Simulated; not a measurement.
**Pt₂Br: single-point calculation**

Pt₂Br (6 atoms in the cell), computed with DFT, r2SCAN, plane waves, PAW, no spin polarisation.

The structure is a generated one, with these elements put on the sites of a known structure type; it need not be a known phase. Figures and captions count atoms from 1; the log counts them from 0 in places.

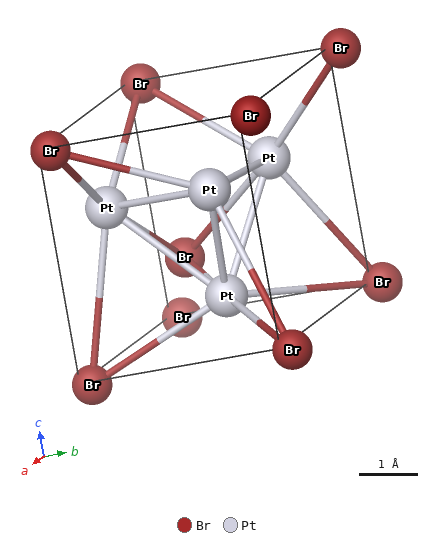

Figure 1. The structure (ball-and-stick view of the cell of the calculation, set on other vectors, seen slightly off an axis).

### Input
```yaml
crystal:
  lattice:
    - [-0.05003009, 3.88230163, 3.86759099]
    - [3.75353164, 0.17160778, 3.64595412]
    - [3.88984917, 3.7969823, 0.03529026]
  atoms:
    - { symbol: Br, position: [0.980452, 0.005681, 0.969639] }
    - { symbol: Br, position: [0.282458, 0.252049, 0.228467] }
    - { symbol: Pt, position: [0.632872, 0.62904, 0.635549] }
    - { symbol: Pt, position: [0.172876, 0.639994, 0.598489] }
    - { symbol: Pt, position: [0.608866, 0.608742, 0.11069] }
    - { symbol: Pt, position: [0.631635, 0.122226, 0.632332] }
kpoints:
  mp_grid: { grid: [4, 4, 4], shift: [0.0, 0.0, 0.5] }
magnetization:
  spin_polarized: false
scf:
  occupations: { method: cold, width: 0.1234 }
  algorithm: direct_min
hamiltonian:
  pseudopotentials: { kind: paw }
  xc: r2scan
basis:
  ecutwfc: 500
output:
  forces: true
  stress: true
  eigenvalues: true
  write_density: true
  write_potential: true
  elf: true
  volumetric_format: npy
```

Machine: 1 thread of Arm Neoverse V1, 24 GiB of memory available, shared host.

Launched with:
```bash
dft run input.yaml --threads 1 --pin off --max-ram 2560MiB --backend cpu --events-out ev --progress --plain --runs-dir out
```

### Log
```
Engine: dft, aarch64-unknown-linux-gnu
Pseudopotentials: kind: paw
Pseudopotential: Br, paw, valence charge 7, recommended cutoff 500 eV (meta_gga), Br.paw
Pseudopotential: Pt, paw, valence charge 18, recommended cutoff 500 eV (meta_gga), Pt.paw
Functional definition: r2SCAN
  parameter k0 = 0.174
  parameter k1 = 0.065
  parameter a1 = 4.9479
  exchange = r2scan_x(k0 = k0, k1 = k1, a1 = a1)
  correlation = r2scan_c
Crystal: 6 atoms, lattice volume = 107.777 Å³
Basis set: ecut = 500 eV, 2733 PW (Γ), exchange–correlation on 160×160×160 points (64 copies of the dense FFT grid, shifted against one another)
Bands: 52, of which v1, the nominal top of the filled ones, is band 43 counted from 1 (42 counted from 0)
Symmetry: 1 space group operations
Space group: P1 (ITA 1), of the structure as read, at distance tolerance 4.8e-5 Å
k-points: 32 of 64 (time reversal used)
Non-local potential: Br, projectors of the file, l = 0: 2, l = 1: 2, l = 2: 2
Non-local potential: Pt, projectors of the file, l = 0: 3, l = 1: 2, l = 2: 2, l = 3: 1
PAW form: soft (Blöchl's): semilocal exchange-correlation on the pseudo side does not see the compensation charge
PAW frozen core: Br, regenerated for the run's functional (the file was generated under x = pbe(κ = 0.804, μ = 0.2195149727645171), c = pbe(β = 0.06672455060314922))
PAW frozen core: Pt, regenerated for the run's functional (the file was generated under x = pbe(κ = 0.804, μ = 0.2195149727645171), c = pbe(β = 0.06672455060314922))
PAW one-centre angular grid: Br, 302 points (default); XC on 160 Gauss nodes
PAW one-centre angular grid: Pt, 590 points (default); XC on 160 Gauss nodes
Initial density: superposition of atomic densities (neutral atoms: chi_scale 0, normalization atom), corrected by the library's trained network
Initial wavefunctions: pseudopotential atomic-orbital guess
Functional: x = r2scan, c = r2scan; τ floored in thin density (d = 2e-4 eV/Å³)
SCF iter   1: F=—  HF=-55727.766287 eV  |F-HF|=—  |Δ(HF+E_count)|=         —  Δρ=1.64e-2  dr2=2.15e-1  dr2_τ=8.74e-2  ethr=1.77e-3  ⟨swp⟩=7.1  Hψ=6738  notcnv=0
preconditioner: auto → Kerker (q_TF=auto, 2.628 Å⁻¹)  [metal: Δε(μ)=0.007 eV  Ē_g=8.518 eV  σ=0.123 eV  W_gap=0.03  n_scr=26 (ndim 8)  ℏωp=26.3 eV  f_vac=0.000  D(μ)=5.62/eV (n_scr^D=58)]
SCF iter   2: F=—  HF=-55727.808305 eV  |F-HF|=—  |Δ(HF+E_count)|=   4.20e-2  Δρ=7.48e-3  dr2=5.50e-2  dr2_τ=8.18e-3  ethr=2.50e-4  ⟨swp⟩=3.1  Hψ=4487  notcnv=0  defer=1
SCF iter   3: F=—  HF=-55727.791214 eV  |F-HF|=—  |Δ(HF+E_count)|=   1.71e-2  Δρ=2.45e-3  dr2=1.53e-2  dr2_τ=7.49e-4  ethr=6.39e-5  ⟨swp⟩=2.0  Hψ=3189  notcnv=0
iter 4 solved again at ethr=1.15e-6 eV; its pass at ethr=1.78e-5 eV (dr2=9.87e-4 eV) is discarded
SCF iter   4: F=—  HF=-55727.789191 eV  |F-HF|=—  |Δ(HF+E_count)|=   2.02e-3  Δρ=7.01e-4  dr2=1.01e-3  dr2_τ=7.35e-5  ethr=1.15e-6  ⟨swp⟩=2.0  Hψ=6156  notcnv=0
SCF iter   5: F=—  HF=-55727.789037 eV  |F-HF|=—  |Δ(HF+E_count)|=   1.54e-4  Δρ=2.20e-4  dr2=1.17e-4  dr2_τ=7.03e-6  ethr=1.15e-6  ⟨swp⟩=2.0  Hψ=3078  notcnv=0
SCF iter   6: F=—  HF=-55727.789022 eV  |F-HF|=—  |Δ(HF+E_count)|=   1.48e-5  Δρ=7.21e-5  dr2=1.18e-5  dr2_τ=7.24e-7  ethr=1.36e-7  ⟨swp⟩=2.0  Hψ=3078  notcnv=0
SCF iter   7: F=—  HF=-55727.789021 eV  |F-HF|=—  |Δ(HF+E_count)|=   1.39e-6  Δρ=1.88e-5  dr2=8.67e-7  dr2_τ=4.94e-8  ethr=1.37e-8  ⟨swp⟩=2.0  Hψ=3078  notcnv=0
SCF iter   8: F=—  HF=-55727.789021 eV  |F-HF|=—  |Δ(HF+E_count)|=   1.03e-7  Δρ=9.00e-6  dr2=1.89e-7  dr2_τ=1.16e-8  ethr=1.01e-9  ⟨swp⟩=2.0  Hψ=3078  notcnv=0
SCF iter   9: F=—  HF=-55727.789021 eV  |F-HF|=—  |Δ(HF+E_count)|=   2.15e-8  Δρ=2.09e-6  dr2=1.10e-8  dr2_τ=5.71e-10  ethr=2.20e-10  ⟨swp⟩=2.0  Hψ=3078  notcnv=0
Mixer restart at iter 9: flushing history
iteration 10: the input's own smearing fills from here on; a Gaussian of 0.1234 eV has filled iterations ahead of it
SCF iter  10: F=—  HF=-55727.765845 eV  |F-HF|=—  |Δ(HF+E_count)|=         —  Δρ=8.30e-4  dr2=4.84e-4  dr2_τ=3.27e-5  ethr=1.28e-11  ⟨swp⟩=2.0  Hψ=3078  notcnv=0
SCF iter  11: F=—  HF=-55727.765778 eV  |F-HF|=—  |Δ(HF+E_count)|=   6.79e-5  S|Δr|=    0.00e0  Δρ=3.98e-4  dr2=9.01e-5  dr2_τ=9.86e-6  ethr=1.28e-11  ⟨swp⟩=6.0  Hψ=7954  notcnv=0
SCF iter  12: F=—  HF=-55727.765766 eV  |F-HF|=—  |Δ(HF+E_count)|=   1.20e-5  S|Δr|=    0.00e0  Δρ=1.40e-4  dr2=2.76e-5  dr2_τ=5.44e-6  ethr=1.28e-11  ⟨swp⟩=6.0  Hψ=7111  notcnv=0
SCF iter  13: F=—  HF=-55727.765763 eV  |F-HF|=—  |Δ(HF+E_count)|=   2.39e-6  S|Δr|=    0.00e0  Δρ=4.64e-5  dr2=2.82e-6  dr2_τ=2.71e-7  ethr=1.28e-11  ⟨swp⟩=5.0  Hψ=6702  notcnv=0
SCF iter  14: F=—  HF=-55727.765763 eV  |F-HF|=—  |Δ(HF+E_count)|=   1.97e-7  S|Δr|=    0.00e0  Δρ=2.40e-5  dr2=9.22e-7  dr2_τ=1.21e-7  ethr=1.28e-11  ⟨swp⟩=4.9  Hψ=5438  notcnv=0
SCF iter  15: F=—  HF=-55727.765763 eV  |F-HF|=—  |Δ(HF+E_count)|=   6.25e-8  S|Δr|=    0.00e0  Δρ=1.38e-5  dr2=3.21e-7  dr2_τ=4.98e-8  ethr=1.28e-11  ⟨swp⟩=4.0  Hψ=5264  notcnv=0
SCF iter  16: F=-55727.765763 eV  HF=-55727.765763 eV  |F-HF|=8.80e-10  |Δ(HF+E_count)|=   3.21e-9  S|Δr|=    0.00e0  Δρ=3.77e-6  dr2=1.74e-8  dr2_τ=1.14e-9  ethr=1.28e-11  ⟨swp⟩=4.0  Hψ=4534  notcnv=0
SCF 1 converged in 16 iterations: F = -55727.765763 eV  dr2 = 1.74e-8
  Residual-converged pass: ⟨swp⟩=5.8  Hψ=6843  notcnv=0  max |occ|·‖R‖ = 9.8e-9 eV (tolerance 1.0e-8 eV)  dr2=1.73e-8  dr2_τ=1.16e-9  dr2_onsite=2.16e-10  max |Δocc| = 4.3e-10
  greatest PAW one-centre occupation: 1.000 electrons in one spin orbital (limit 2), on the Pt atom at site 5 (counted from 0), in its partial waves of l = 0
SCF converged after 16 iterations
Stability not checked: this state was not tested for a lower state beside it, because cold or Methfessel-Paxton smearing, or corrected tetrahedra, fill the levels in a way that the test cannot read (fill_not_monotonic; see scf.lower_state_search)
Free energy (F): -55727.765763 eV
Harris-Foulkes:  -55727.765763 eV  (|F-HF|=8.80e-10)
Internal energy: -55727.776067 eV  (E = F + TS)
E sigma→0 (E₀):  -55727.769198 eV
Entropy (-TS):   0.010304 eV (1.717 meV/atom)
Fermi energy:    15.568253 eV
Step filling:    the computed levels leave a gap of 0.0003 eV = 0.0 smearing widths at the electron count; against every level under it full and every level over it empty, smearing changes F+E_penalty+E_count by +1.541 meV and its σ→0 estimate by -1.893 meV
--- Per-component energies (eV) ---
  E_band       = -974.898455
  E_kinetic    = 2829.584520
  E_local      = -9299.121783  (includes V_loc(G=0)·N_el)
  E_nonlocal   = 955.285194
  E_hartree    = 3618.241431
  E_xc         = -1499.634939
  E_vxc        = -1575.199096  (∫ρ·V_xc dr)
  E_paw        = -42464.715709  (= ΣΔE_a)
  E_vpaw       = -1218.869963  (= ΣTr[D̂ρ^β])
  E_aug_tail   = 0.000597  (compensation charges beyond the density's cutoff)
  E_vtau       = 96.936480  (kinetic-family band-sum trace: ∫τ·v_τ [+ j·A + Jᵃ·Aᵃ] dr)
  E_ewald      = -9866.173012
  E_core_change = -1.242365  (= ΣΔE_core)
  E_smearing   = 0.010304  (= −TS)
  E_closure    = 0.000000  (closes the sum)
  Σ components = -55727.765763   (vs F -55727.765763, Δ=0.00e0)
--- Forces (eV/Å), atoms counted from 1 ---
  atom   1  Br    -0.06815100    -0.46795906     0.07774086
  atom   2  Br    -0.05374243     0.03827147    -0.66564147
  atom   3  Pt    -1.61544364    -0.49531677     0.93770968
  atom   4  Pt     1.42448034    -1.02690689    -0.57729134
  atom   5  Pt     0.38639636     1.53947556    -0.24232083
  atom   6  Pt    -0.07353904     0.41240253     0.46979946
  max |Σ_I F_I| component: 3.32e-5 eV/Å
--- Stress (GPa, compression-positive) ---
       14.721587       1.369723      -1.688037
        1.369723      10.083690      -1.720593
       -1.688038      -1.720594       9.771301
  P = ⅓ Tr σ = 11.5255 GPa (115.255 kbar)
--- Band table (eV; the first three rows and the last of 32) ---
  k-point 0: bands = ["-84.4559", "-84.4137", "-84.3936", "-84.2696", "-38.7995", "-38.3558", "-38.2826", "-38.2473", "-38.0354", "-38.0236", "-37.9209", "-37.8713", "-37.8470", "-37.7784", "-37.7591", "-37.6729", "-1.3240", "0.1398", "7.1513", "9.0595", "9.2760", "9.3597", "9.6818", "9.8257", "10.1311", "10.8694", "11.0538", "11.2261", "11.5824", "12.3474", "13.0410", "13.6948", "13.9888", "14.0828", "14.2645", "14.3244", "14.4651", "14.6335", "14.7348", "14.8173", "14.8769", "15.0801", "16.0504", "16.4159", "16.8005", "17.2292", "19.7410", "19.9415", "20.6172", "21.6570", "22.2680", "22.4175"]
  k-point 1: bands = ["-84.4499", "-84.4209", "-84.3914", "-84.2707", "-38.6876", "-38.4594", "-38.2148", "-38.2053", "-38.0521", "-38.0086", "-37.9474", "-37.9122", "-37.8515", "-37.7914", "-37.7711", "-37.7022", "-1.0190", "-0.1736", "7.5516", "9.2272", "9.4714", "9.7476", "10.0338", "10.2065", "10.4400", "10.9242", "11.2506", "11.3620", "11.8081", "12.1177", "12.3204", "13.1582", "13.4171", "13.5384", "13.7113", "14.1232", "14.2423", "14.5079", "14.6991", "14.7659", "14.9383", "15.0510", "15.3608", "15.6067", "16.3439", "16.8047", "19.6786", "20.4117", "21.1596", "21.6219", "22.1879", "24.1603"]
  k-point 2: bands = ["-84.4552", "-84.4135", "-84.3935", "-84.2706", "-38.7660", "-38.3466", "-38.2651", "-38.2412", "-38.0321", "-38.0162", "-37.9299", "-37.9006", "-37.8509", "-37.7952", "-37.7729", "-37.6825", "-1.1870", "-0.0036", "7.4421", "9.1948", "9.4306", "9.6091", "9.7988", "9.9625", "10.2164", "10.7082", "11.0900", "11.2944", "11.7895", "12.0766", "12.9868", "13.3904", "13.7106", "13.8292", "14.0520", "14.2491", "14.3503", "14.5211", "14.6687", "14.8855", "14.9623", "15.2935", "15.6480", "16.0778", "16.2626", "16.5967", "19.7631", "20.3892", "20.5585", "21.6664", "22.1598", "23.2828"]
  k-point 31: bands = ["-84.4507", "-84.4189", "-84.3927", "-84.2706", "-38.6792", "-38.4555", "-38.2089", "-38.1862", "-38.0556", "-38.0194", "-37.9456", "-37.9313", "-37.8387", "-37.8179", "-37.7936", "-37.6732", "-1.0580", "-0.0806", "7.5032", "9.3067", "9.5462", "9.7762", "10.2352", "10.3976", "10.7482", "11.0424", "11.2448", "11.6755", "11.8555", "12.0725", "12.3639", "12.4925", "12.8865", "13.2257", "13.6889", "13.9475", "14.1228", "14.3524", "14.4927", "14.6409", "14.8001", "14.9247", "15.3883", "15.7184", "16.5066", "16.6400", "19.4105", "20.7395", "21.2837", "22.2028", "22.8082", "24.9969"]
```

### File v_z.tsv
```
# z_ang	v_es[eV]	v_tot[eV]
# format = dft-planar-average/11
# xc	r2scan
# density_cutoff_ev	2000
# datasets	Br=:simpson_from_first_knot:soft:shift=0	Pt=:simpson_from_first_knot:soft:shift=0
# lattice	-0.050030090	3.882301630	3.867590990
# lattice	3.753531640	0.171607780	3.645954120
# lattice	3.889849170	3.796982300	0.035290260
# sites	6
# site	35	3.744021171	7.489087422	3.846918799
# site	35	1.820644667	2.007325878	2.019453766
# site	78	4.801648650	4.978116459	4.763569714
# site	78	4.721620666	3.053436866	3.023123253
# site	78	2.685038141	2.888554298	4.578196338
# site	78	2.886854508	4.874125934	2.910851384
0.000000	7.321346e0	-5.485792e0
0.135898	6.576251e0	-6.501216e0
0.271796	5.972362e0	-7.248831e0
0.407694	5.525708e0	-7.819213e0
0.543592	5.305937e0	-8.110052e0
0.679490	5.354085e0	-8.048509e0
0.815388	5.636532e0	-7.713242e0
0.951286	6.103990e0	-7.101617e0
1.087184	6.773027e0	-6.182373e0
1.223082	7.709802e0	-4.853316e0
1.358980	8.901201e0	-3.135316e0
1.494879	1.022937e1	-1.310086e0
1.630777	1.155212e1	4.351723e-1
1.766675	1.272938e1	1.913233e0
1.902573	1.365421e1	2.920446e0
2.038471	1.420765e1	3.385620e0
2.174369	1.415400e1	3.032927e0
2.310267	1.320742e1	1.552459e0
2.446165	1.130233e1	-1.013248e0
2.582063	8.720340e0	-4.378726e0
2.717961	5.880973e0	-8.054985e0
2.853859	3.121518e0	-1.159411e1
2.989757	7.005481e-1	-1.470563e1
3.125655	-1.175195e0	-1.706936e1
3.261553	-2.347051e0	-1.851704e1
3.397451	-2.708051e0	-1.898576e1
3.533349	-2.228327e0	-1.838774e1
3.669247	-9.647111e-1	-1.686611e1
3.805145	9.507314e-1	-1.459808e1
3.941043	3.347114e0	-1.162941e1
4.076941	5.990823e0	-8.231519e0
4.212839	8.510272e0	-4.923663e0
4.348737	1.049748e1	-2.200472e0
4.484636	1.168693e1	-4.129912e-1
4.620534	1.206393e1	3.504210e-1
4.756432	1.182888e1	2.856258e-1
4.892330	1.120948e1	-3.697595e-1
5.028228	1.033093e1	-1.492928e0
5.164126	9.293185e0	-2.863697e0
5.300024	8.241269e0	-4.230620e0
```

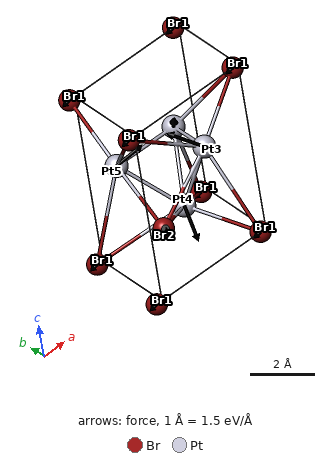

Figure 2. Forces on the atoms as black arrows (ball-and-stick view of the cell of the calculation, set on other vectors, seen slightly off an axis; atoms are numbered from 1 in the order of the input). The largest act on Pt3 (1.93 eV/Å); Pt4 (1.85 eV/Å); Pt5 (1.61 eV/Å); Br2 (0.67 eV/Å), among others. The geometry is not a stationary point of this energy.

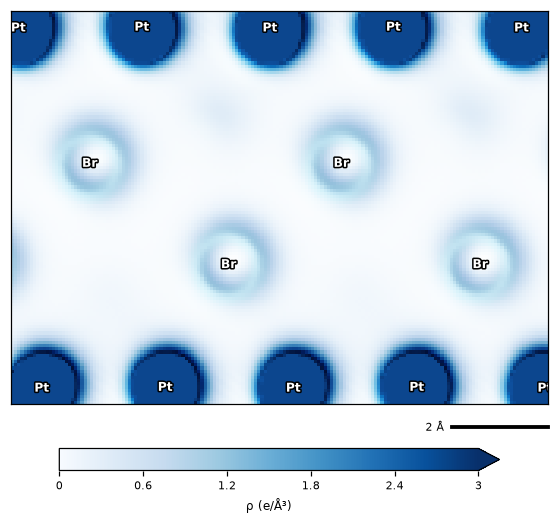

Figure 3. Valence pseudo-density on the (101̄) plane of the conventional cell. The plane passes through Br and Pt nuclei. Pt–Pt (2.57 Å): ρ is about 0.54 e/Å³ halfway. Pt–Pt (2.67 Å): ρ at the midpoint is about 0.44 e/Å³. Pt–Br (2.91 Å): ρ at the midpoint is about 0.26 e/Å³. Away from the nuclei the density in this plane falls to 0.06 e/Å³ at its lowest. In a PAW calculation such maps are meaningful between the atoms, not at the nuclei.

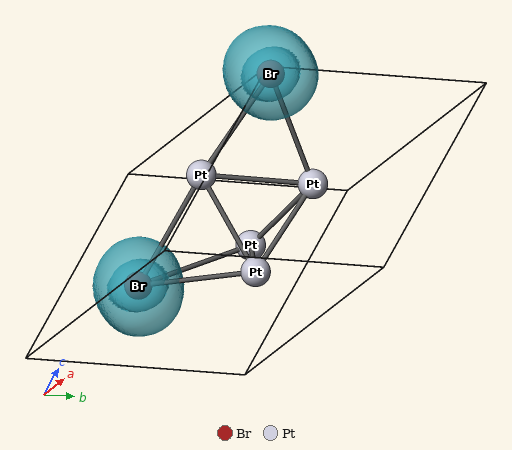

Figure 4. Isosurface of the electron localisation function at 0.7 (cyan), seen at an oblique angle. Core shells and regions of very low density are left out. Sticks mark near contacts. The outline is the cell set on symmetry axes. Profiles from the grid: Pt–Pt (2.47 Å): the ELF is about 0.35 at the midpoint; no shared electron pair. Pt–Br (2.84 Å): the ELF peaks at about 0.85 in the valence shell of Br, 0.8 Å from its nucleus, and drops to about 0.20 between the two atoms (a polar contact without a shared pair, in a metal).

### Results in brief

```json
{"quantity": "outcome", "value": "converged"}
{"quantity": "space group (tolerance 0.01 Å)", "value": "P1 (1)"}
{"quantity": "electrons treated", "value": "86"}
{"quantity": "free energy", "value": "−55727.7658 eV"}
{"quantity": "Fermi energy", "value": "15.568 eV"}
{"quantity": "pressure", "value": "11.53 GPa"}
{"quantity": "largest force (length of the vector)", "value": "1.932 eV/Å"}
{"quantity": "wall time", "value": "4.5 min"}
{"quantity": "peak memory", "value": "0.88 GiB"}
```

Settings chosen away from the usual ones: scf.algorithm set to direct_min. Spin–orbit coupling is left out, which matters for Pt. The cell is under a pressure of 11.5 GPa at this level, so it is not at its equilibrium volume.
